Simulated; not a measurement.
**Is TaV2 in the C11b ordering a stable metal?**

Question: is the lattice of TaV2 in the C11b ordering stable, and if so, what are its coupling constant and resistivity?

Program: an electronic-structure code. Level of theory: DFT PBEsol, scalar-relativistic, plane waves, PAW. Results are calculated unless marked as measured.

The structure was built from a prototype and need not be the compound's stable phase.

## Step 1: Set-up

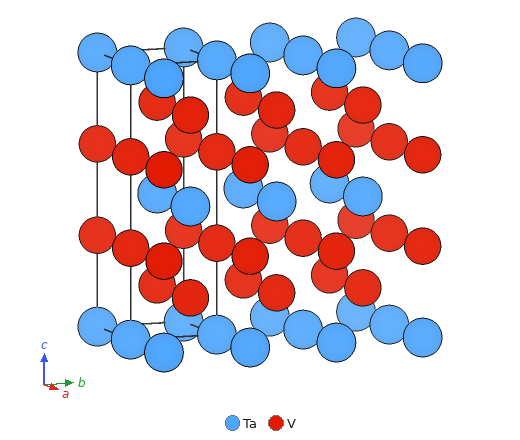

Start, viewed slightly off an axis; tantalum blue, vanadium red. 2×3×1 cells are drawn. This picture shows the conventional cell, with its axes. Some periodic images of atoms are drawn too.

## Step 2: Rough relaxation

The start is far from rest, so a relaxation with loose thresholds does the first part.

Input file input.yaml:

```yaml
crystal:
  lattice:
    - [3.12271, 0.0, 0.0]
    - [0.0, 3.12271, 0.0]
    - [1.56136, 1.56136, 4.68407]
  atoms:
    - { symbol: Ta, position: [0.0, 0.0, 0.0] }
    - { symbol: V, position: [0.66666667, 0.66666667, 0.66666667] }
    - { symbol: V, position: [0.33333333, 0.33333333, 0.33333333] }
kpoints:
  mp_grid: { grid: [6, 6, 6] }
hamiltonian:
  xc: pbesol
scf:
  occupations: { method: gaussian, width: 0.1 }
output:
  forces: true
  stress: true
  eigenvalues: true
relax:
  adjacent_minimum: "off"
  f_tol: 0.05
  max_steps: 80
  cell: { stress_tol: 0.5 }
```

Command:

```console
dft run input.yaml --threads 4 --pin off --max-ram 8192MiB --backend cpu --events-out ev --progress --plain --runs-dir out
```

Numbers of over 12 decimals in the logs are rounded to 6 here.

The program printed:

```text
The last accepted step is kept in <dir> (removed where the run ends without a failure and the disk answers)
Engine: dft, x86_64-unknown-linux-gnu
Pseudopotentials: kind: paw
Pseudopotential: Ta, paw, valence charge 13, recommended cutoff 420 eV (normal), Ta.paw
Pseudopotential: V, paw, valence charge 13, recommended cutoff 420 eV (normal), V.paw
Functional definition: PBEsol
  exchange = pbesol_x
  correlation = pbesol_c
Crystal: 3 atoms, lattice volume = 45.676 Å³
Basis set: ecut = 420 eV, 915 PW (Γ), exchange–correlation on 48×48×72 points (8 copies of the dense FFT grid, shifted against one another)
Bands: 24, of which v1, the nominal top of the filled ones, is band 20 counted from 1 (19 counted from 0)
Symmetry: 16 space group operations
Space group: I4/mmm (ITA 139), of the structure as read, at distance tolerance 3.6e-5 Å
k-points: 30 of 216
Non-local potential: Ta, projectors of the file, l = 0: 3, l = 1: 2, l = 2: 2, l = 3: 1
Non-local potential: V, projectors of the file, l = 0: 3, l = 1: 2, l = 2: 3, l = 3: 1
PAW form: soft (Blöchl's): semilocal exchange-correlation on the pseudo side does not see the compensation charge
PAW frozen core: Ta, regenerated for the run's functional, and the local potential with it (the file was generated under x = pbe(κ = 0.804, μ = 0.219515), c = pbe(β = 0.066725))
PAW frozen core: V, regenerated for the run's functional, and the local potential with it (the file was generated under x = pbe(κ = 0.804, μ = 0.219515), c = pbe(β = 0.066725))
PAW one-centre angular grid: Ta, 590 points (default); XC on 64 Gauss nodes
PAW one-centre angular grid: V, 590 points (default); XC on 64 Gauss nodes
Initial density: superposition of atomic densities (neutral atoms: chi_scale 0, normalization atom), corrected by the library's trained network
Initial wavefunctions: pseudopotential atomic-orbital guess
Functional: x = pbesol(κ = 0.804, μ = 0.123457), c = pbesol(β = 0.046)
SCF iter   1: F=—  HF=-15576.863390 eV  |F-HF|=—  |Δ(HF+E_count)|=         —  Δρ=4.88e-3  dr2=1.88e-2  ethr=1.77e-3  ⟨swp⟩=4.2  Hψ=2566  notcnv=0
preconditioner: auto → Kerker (q_TF=auto, 2.657 Å⁻¹)  [metal: Δε(μ)=0.011 eV  Ē_g=3.306 eV  σ=0.100 eV  W_gap=0.06  n_scr=10 (ndim 8)  ℏωp=21.3 eV  f_vac=0.000  D(μ)=7.46/eV (n_scr^D=120)]
SCF iter   2: F=—  HF=-15576.861987 eV  |F-HF|=—  |Δ(HF+E_count)|=   1.40e-3  Δρ=2.44e-3  dr2=4.58e-3  ethr=4.83e-5  ⟨swp⟩=1.8  Hψ=1072  notcnv=0
SCF iter   3: F=—  HF=-15576.861188 eV  |F-HF|=—  |Δ(HF+E_count)|=   7.99e-4  Δρ=3.24e-4  dr2=5.58e-5  ethr=1.17e-5  ⟨swp⟩=2.0  Hψ=914  notcnv=0
SCF iter   4: F=—  HF=-15576.861170 eV  |F-HF|=—  |Δ(HF+E_count)|=   1.76e-5  Δρ=7.19e-5  dr2=2.30e-6  ethr=1.43e-7  ⟨swp⟩=2.1  Hψ=951  notcnv=0
SCF iter   5: F=—  HF=-15576.861170 eV  |F-HF|=—  |Δ(HF+E_count)|=   4.88e-7  Δρ=3.58e-5  dr2=5.97e-7  ethr=5.91e-9  ⟨swp⟩=2.4  Hψ=1118  notcnv=0
SCF iter   6: F=-15576.861170 eV  HF=-15576.861170 eV  |F-HF|=7.24e-8  |Δ(HF+E_count)|=   9.03e-8  Δρ=1.11e-5  dr2=8.39e-8  ethr=2.56e-10  ⟨swp⟩=3.3  Hψ=2492  notcnv=0
SCF 1 converged in 6 iterations: F = -15576.861170 eV  dr2 = 8.39e-8
  greatest PAW one-centre occupation: 1.000 electrons in one spin orbital (limit 2), on the Ta atom at site 0 (counted from 0), in its partial waves of l = 0
relax step   1: F+E_penalty+E_count = -15576.86116963 eV  Δ(F+E_penalty+E_count) = +0.000e0 eV  max|allowed force component| = 6.840e-1 eV/Å  Δτ_max = 0.0000 Å  P = -7.189 GPa  Ω = 45.676 Å³  (6 SCF iters, dr2 threshold 1.00e-7 eV, accepted)
Crystal: 3 atoms, lattice volume = 42.265 Å³
Basis set: ecut = 420 eV, 811 PW (Γ), exchange–correlation on 48×48×72 points (8 copies of the dense FFT grid, shifted against one another)
Initial density: handed on by an earlier stage of this run
Initial wavefunctions: those handed on with the density
iter 1 solved again at ethr=1.04e-3 eV; its pass at ethr=3.10e-3 eV (dr2=4.06e-1 eV) is discarded
SCF iter   1: F=—  HF=-15577.009533 eV  |F-HF|=—  |Δ(HF+E_count)|=         —  Δρ=1.79e-2  dr2=4.07e-1  ethr=1.04e-3  ⟨swp⟩=1.0  Hψ=4200  notcnv=0
preconditioner: auto → Kerker (q_TF=auto, 2.692 Å⁻¹)  [metal: Δε(μ)=0.070 eV  Ē_g=3.591 eV  σ=0.100 eV  W_gap=0.38  n_scr=10 (ndim 8)  ℏωp=22.1 eV  f_vac=0.000  D(μ)=4.81/eV (n_scr^D=62)]
SCF iter   2: F=—  HF=-15576.970253 eV  |F-HF|=—  |Δ(HF+E_count)|=   3.93e-2  Δρ=8.18e-3  dr2=9.45e-2  ethr=1.04e-3  ⟨swp⟩=2.1  Hψ=872  notcnv=0
SCF iter   3: F=—  HF=-15576.955087 eV  |F-HF|=—  |Δ(HF+E_count)|=   1.52e-2  Δρ=1.51e-3  dr2=2.41e-3  ethr=2.42e-4  ⟨swp⟩=1.9  Hψ=861  notcnv=0
SCF iter   4: F=—  HF=-15576.954567 eV  |F-HF|=—  |Δ(HF+E_count)|=   5.20e-4  Δρ=4.97e-4  dr2=1.32e-4  ethr=6.17e-6  ⟨swp⟩=1.9  Hψ=934  notcnv=0  defer=1
SCF iter   5: F=—  HF=-15576.954545 eV  |F-HF|=—  |Δ(HF+E_count)|=   2.21e-5  Δρ=9.05e-5  dr2=3.92e-6  ethr=3.38e-7  ⟨swp⟩=2.0  Hψ=921  notcnv=0  defer=1
SCF iter   6: F=-15576.954544 eV  HF=-15576.954545 eV  |F-HF|=8.84e-8  |Δ(HF+E_count)|=   5.92e-7  Δρ=2.27e-5  dr2=1.66e-7  ethr=7.69e-10  ⟨swp⟩=6.8  Hψ=3254  notcnv=0
SCF 2 converged in 6 iterations: F = -15576.954544 eV  dr2 = 1.66e-7
relax step   2: F+E_penalty+E_count = -15576.95454450 eV  Δ(F+E_penalty+E_count) = -9.337e-2 eV  max|allowed force component| = 4.494e-1 eV/Å  Δτ_max = 0.0631 Å  P = +6.981 GPa  Ω = 42.265 Å³  energy of the carried Pulay correction = +1.300e-3 eV  (6 SCF iters, dr2 threshold 3.00e-7 eV, accepted)
Crystal: 3 atoms, lattice volume = 43.297 Å³
Basis set: ecut = 420 eV, 859 PW (Γ), exchange–correlation on 48×48×72 points (8 copies of the dense FFT grid, shifted against one another)
iter 1 solved again at ethr=7.78e-5 eV; its pass at ethr=3.10e-3 eV (dr2=3.04e-2 eV) is discarded
SCF iter   1: F=—  HF=-15577.000127 eV  |F-HF|=—  |Δ(HF+E_count)|=         —  Δρ=5.40e-3  dr2=3.02e-2  ethr=7.78e-5  ⟨swp⟩=1.0  Hψ=3960  notcnv=0
preconditioner: auto → Kerker (q_TF=auto, 2.681 Å⁻¹)  [metal: Δε(μ)=0.028 eV  Ē_g=3.526 eV  σ=0.100 eV  W_gap=0.15  n_scr=10 (ndim 8)  ℏωp=21.9 eV  f_vac=0.000  D(μ)=4.99/eV (n_scr^D=62)]
SCF iter   2: F=—  HF=-15576.997610 eV  |F-HF|=—  |Δ(HF+E_count)|=   2.52e-3  Δρ=1.92e-3  dr2=4.12e-3  ethr=7.74e-5  ⟨swp⟩=1.5  Hψ=755  notcnv=0
SCF iter   3: F=—  HF=-15576.997146 eV  |F-HF|=—  |Δ(HF+E_count)|=   4.64e-4  Δρ=5.23e-4  dr2=1.96e-4  ethr=1.06e-5  ⟨swp⟩=1.9  Hψ=807  notcnv=0
SCF iter   4: F=—  HF=-15576.997116 eV  |F-HF|=—  |Δ(HF+E_count)|=   2.99e-5  Δρ=1.52e-4  dr2=1.22e-5  ethr=5.04e-7  ⟨swp⟩=2.1  Hψ=889  notcnv=0
SCF iter   5: F=—  HF=-15576.997114 eV  |F-HF|=—  |Δ(HF+E_count)|=   2.50e-6  Δρ=3.99e-5  dr2=7.72e-7  ethr=3.12e-8  ⟨swp⟩=2.0  Hψ=920  notcnv=0
SCF iter   6: F=-15576.997114 eV  HF=-15576.997114 eV  |F-HF|=2.17e-8  |Δ(HF+E_count)|=   5.90e-8  Δρ=8.66e-6  dr2=2.70e-8  ethr=7.69e-10  ⟨swp⟩=5.5  Hψ=2807  notcnv=0
SCF 3 converged in 6 iterations: F = -15576.997114 eV  dr2 = 2.70e-8
relax step   3: F+E_penalty+E_count = -15576.99711352 eV  Δ(F+E_penalty+E_count) = -4.257e-2 eV  max|allowed force component| = 3.325e-1 eV/Å  Δτ_max = 0.0141 Å  P = +1.730 GPa  Ω = 43.297 Å³  energy of the carried Pulay correction = +8.957e-4 eV  (6 SCF iters, dr2 threshold 3.00e-7 eV, accepted)
[...]
relax step   4: F+E_penalty+E_count = -15577.00924574 eV  Δ(F+E_penalty+E_count) = -1.213e-2 eV  max|allowed force component| = 1.675e-1 eV/Å  Δτ_max = 0.0407 Å  P = +0.005 GPa  Ω = 43.706 Å³  energy of the carried Pulay correction = +7.385e-4 eV  (6 SCF iters, dr2 threshold 3.00e-7 eV, accepted)
[...]
relax step   5: F+E_penalty+E_count = -15577.01244080 eV  Δ(F+E_penalty+E_count) = -3.195e-3 eV  max|allowed force component| = 2.393e-2 eV/Å  Δτ_max = 0.0056 Å  P = -0.155 GPa  Ω = 43.723 Å³  energy of the carried Pulay correction = +7.319e-4 eV  (6 SCF iters, dr2 threshold 3.00e-7 eV, accepted)
[...]
relax step   6: F+E_penalty+E_count = -15577.01289647 eV  Δ(F+E_penalty+E_count) = -4.557e-4 eV  max|allowed force component| = 3.961e-4 eV/Å  Δτ_max = 0.0008 Å  P = -0.012 GPa  Ω = 43.692 Å³  energy of the carried Pulay correction = +7.437e-4 eV  (6 SCF iters, dr2 threshold 3.00e-7 eV, accepted)
Initial wavefunctions: pseudopotential atomic-orbital guess (no wavefunctions were taken with the density)
iter 1 solved again at ethr=3.32e-8 eV; its pass at ethr=3.10e-3 eV (dr2=1.30e-5 eV) is discarded
SCF iter   1: F=—  HF=-15577.012265 eV  |F-HF|=—  |Δ(HF+E_count)|=         —  Δρ=7.34e-5  dr2=2.63e-7  ethr=3.32e-8  ⟨swp⟩=3.8  Hψ=4594  notcnv=0
SCF iter   2: F=—  HF=-15577.012258 eV  |F-HF|=—  |Δ(HF+E_count)|=   7.27e-6  Δρ=3.95e-5  dr2=1.20e-7  ethr=6.74e-10  ⟨swp⟩=2.0  Hψ=1266  notcnv=0
SCF iter   3: F=—  HF=-15577.012258 eV  |F-HF|=—  |Δ(HF+E_count)|=   7.21e-8  Δρ=5.56e-6  dr2=5.14e-9  ethr=3.09e-10  ⟨swp⟩=2.6  Hψ=1160  notcnv=0
iter 4 did not close the SCF: its close was put off for the readings that it lacked (scf_convergence_deferred on its scf_iter line)
SCF iter   4: F=-15577.012258 eV  HF=-15577.012258 eV  |F-HF|=5.13e-10  |Δ(HF+E_count)|=  9.93e-10  Δρ=1.37e-6  dr2=1.02e-9  ethr=1.32e-11  ⟨swp⟩=2.7  Hψ=1125  notcnv=0
iter 5 did not close the SCF: its close was put off for the readings that it lacked (scf_convergence_deferred on its scf_iter line)
SCF iter   5: F=-15577.012258 eV  HF=-15577.012258 eV  |F-HF|=3.64e-12  |Δ(HF+E_count)|=  1.49e-10  Δρ=2.19e-7  dr2=1.05e-11  ethr=2.62e-12  ⟨swp⟩=2.0  Hψ=867  notcnv=0
SCF iter   6: F=-15577.012258 eV  HF=-15577.012258 eV  |F-HF|=5.46e-12  |Δ(HF+E_count)|=  3.64e-12  Δρ=3.78e-8  dr2=3.15e-13  ethr=1.00e-12  ⟨swp⟩=1.5  Hψ=1580  notcnv=0
SCF 7 converged in 6 iterations: F = -15577.012258 eV  dr2 = 3.15e-13
relax step   7: F+E_penalty+E_count = -15577.01225775 eV  Δ(F+E_penalty+E_count) = +6.387e-4 eV  max|allowed force component| = 3.159e-4 eV/Å  Δτ_max = 0.0000 Å  P = -0.018 GPa  Ω = 43.692 Å³  stress off target by 5.67e-2 GPa  SCF on the basis re-selected at this cell (its energy is not comparable with the rows above)  (6 SCF iters)
basis re-selected at this cell: Δ(F+E_penalty+E_count) = +6.387e-4 eV, ΔP = -0.006 GPa vs the last step (what re-selecting the basis moved, of the pressure what is left beyond the Pulay correction that the steps carried, after the strain that the cell walked since its last selection, with what the two solves' SCF thresholds leave and, on support functions, any second-order correction that the steps lacked; it is no m [...]
SCF converged after 6 iterations
Free energy (F): -15577.012258 eV
Harris-Foulkes:  -15577.012258 eV  (|F-HF|=5.46e-12)
Internal energy: -15576.992467 eV  (E = F + TS)
E sigma→0 (E₀):  -15577.002362 eV
Entropy (-TS):   -0.019791 eV (-6.597 meV/atom)
Fermi energy:    17.858047 eV
--- Per-component energies (eV) ---
  E_band       = -365.614455
  E_kinetic    = 1041.400914
  E_local      = -2353.393401  (includes V_loc(G=0)·N_el)
  E_nonlocal   = -69.674795
  E_hartree    = 1030.752399
  E_xc         = -476.781931
  E_vxc        = -534.649460  (∫ρ·V_xc dr)
  E_paw        = -10445.943388  (= ΣΔE_a)
  E_vpaw       = -510.803147  (= ΣTr[D̂ρ^β])
  E_aug_tail   = 0.000641  (compensation charges beyond the density's cutoff)
  E_ewald      = -4303.865911
  E_core_change = 0.513005  (= ΣΔE_core)
  E_smearing   = -0.019791  (= −TS)
  E_closure    = -0.000000  (closes the sum)
  Σ components = -15577.012258   (vs F -15577.012258, Δ=0.00e0)
--- Forces (eV/Å), atoms counted from 1 ---
  atom   1  Ta     0.00000000    -0.00000000     0.00000000
  atom   2  V     -0.00000000    -0.00000000    -0.00031586
  atom   3  V      0.00000000     0.00000000     0.00031586
  max |Σ_I F_I| component: 1.73e-18 eV/Å
--- Stress (GPa, compression-positive) ---
       -0.055352       0.000000       0.000000
        0.000000      -0.055352       0.000000
        0.000000       0.000000       0.056674
  P = ⅓ Tr σ = -0.0180 GPa (-0.180 kbar)
--- Band table (eV; the first three rows and the last of 30) ---
  k-point 0: bands = [... 16 lower, 15.8031, 18.3200, 18.3200, 18.3216, 19.5713, 19.5713, 20.5259, 20.6408]
  k-point 1: bands = [... 16 lower, 16.4836, 18.3069, 18.3069, 18.3870, 19.1244, 19.1244, 20.2829, 20.5912]
  k-point 2: bands = [... 16 lower, 17.4711, 18.2913, 18.2913, 18.5432, 18.6425, 18.6425, 19.6284, 20.3237]
  k-point 29: bands = [... 16 lower, 16.6251, 17.0001, 17.1357, 18.3204, 19.2111, 20.2279, 20.5606, 20.5858]
--- Relaxed structure (6 steps of the walk, 6 accepted, 1 SCFs on fresh bases) ---
  F+E_penalty+E_count = -15577.01225775 eV   max|allowed force component| = 3.159e-4 eV/Å   (the final SCF, on the basis selected at the relaxed cell)
  cell:  # Å, volume = 43.6922 Å³
    - [3.050600, -4.344897048429469e-13, -1.6281780521716658e-6]
    - [-4.344897048422279e-13, 3.050600, -1.6281780521703188e-6]
    - [1.525302, 1.525302, 4.694969]
  atoms:
    - { symbol: Ta, position: [0, 0, 0] }
    - { symbol: V, position: [0.678565, 0.678565, 0.642870] }
    - { symbol: V, position: [0.321435, 0.321435, 0.357130] }
```

It took 3.8 s on 4 threads of Intel Xeon Platinum 8375C at 2.90GHz (Ice Lake), shared host; peak memory 0.45 GiB.

This run has no spin polarisation, although V can carry a moment.

Step by step:

```csv
step,energy less that of the first step (eV),largest force component (eV/Å),pressure (GPa),volume (Å³)
1,0.0000,0.6840,-7.19,45.68
2,-0.0934,0.4494,6.98,42.26
3,-0.1359,0.3325,1.73,43.30
4,-0.1481,0.1675,0.00,43.71
5,-0.1513,0.0239,-0.15,43.72
6,-0.1517,0.0004,-0.01,43.69
7*,-0.1511,0.0003,-0.02,43.69
```

Relaxation steps marked * repeat the geometry before them on a plane-wave basis chosen anew for their cell, so energy and pressure can jump there.

The run keeps the 16 symmetry operations that it works with, so distortions that break them were not tested.

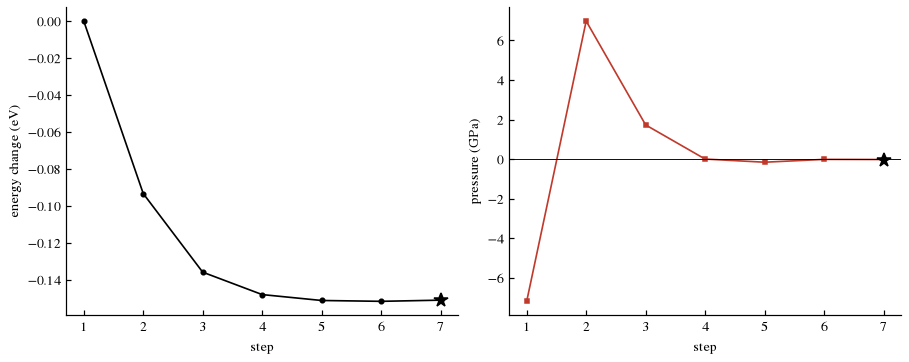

Energy and pressure along the relaxation. Stars mark steps on a basis chosen anew.

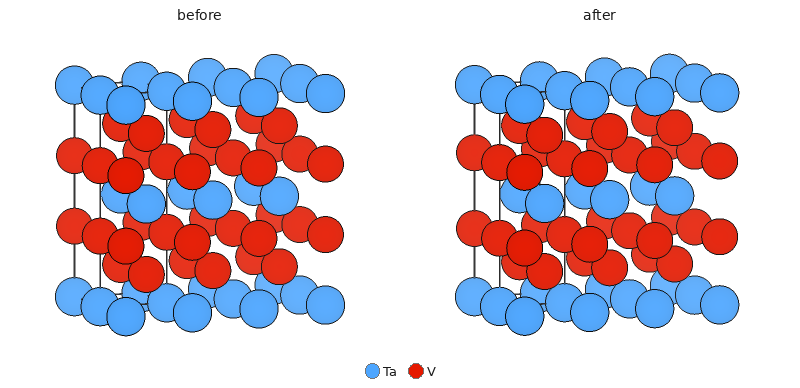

Before and after, at one scale.

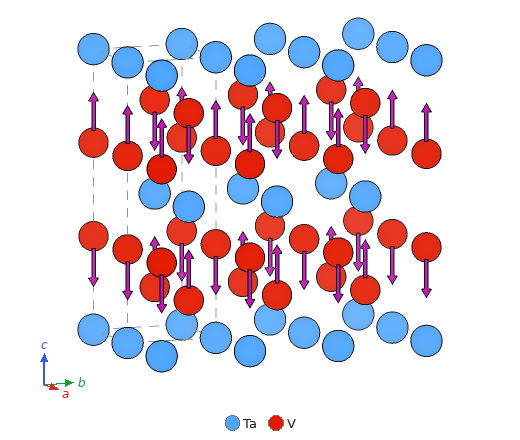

Displacements in the relaxation, exaggerated, measured against the changing cell; the longest in the cell stands for 0.11 Å. 2×3×1 conventional cells are drawn. Some periodic images of atoms are drawn too.

```csv
"conventional cell, symmetrised",before,after,change
a (Å),3.123,3.051,-2.3 %
b (Å),3.123,3.051,-2.3 %
c (Å),9.368,9.390,+0.2 %
volume (Å³/atom),15.23,14.56,-4.3 %
```

The atoms that moved most (Å, as changes of fractional coordinates times the final cell):

```csv
atom,dx,dy,dz,length
V2,0.000,0.000,-0.112,0.112
V3,0.000,0.000,0.112,0.112
```

Final coordinates:

```cif
data_structure
_symmetry_space_group_name_H-M 'P 1'
_symmetry_Int_Tables_number 1
_cell_length_a 3.0506
_cell_length_b 3.0506
_cell_length_c 5.1668
_cell_angle_alpha 72.830
_cell_angle_beta 72.830
_cell_angle_gamma 90.000
_cell_volume 43.69
loop_
_atom_site_label
_atom_site_type_symbol
_atom_site_fract_x
_atom_site_fract_y
_atom_site_fract_z
_atom_site_occupancy
Ta1 Ta 0.00000 0.00000 0.00000 1
V2 V 0.67856 0.67856 0.64287 1
V3 V 0.32144 0.32144 0.35713 1
```

Numbers from this step:

* pressure: -0.01801 GPa
* volume per atom: 14.56 Å³
* metallic on mesh: yes
* gap on the k-mesh: 0 eV

The largest force is now 3.2e-4 eV/Å and the largest stress component 0.057 GPa.

(Continued in part 2 of 3.)

[Logs are printed without paths, hosts, clocks, repeated set-up lines and the standing remarks that a program may print on its own settings, such as how far it seeks lower states.]

[Hosts, paths, dates, database ids (printed as entryN), source tags and the programs' standing remarks are cut or masked in the printed files.]
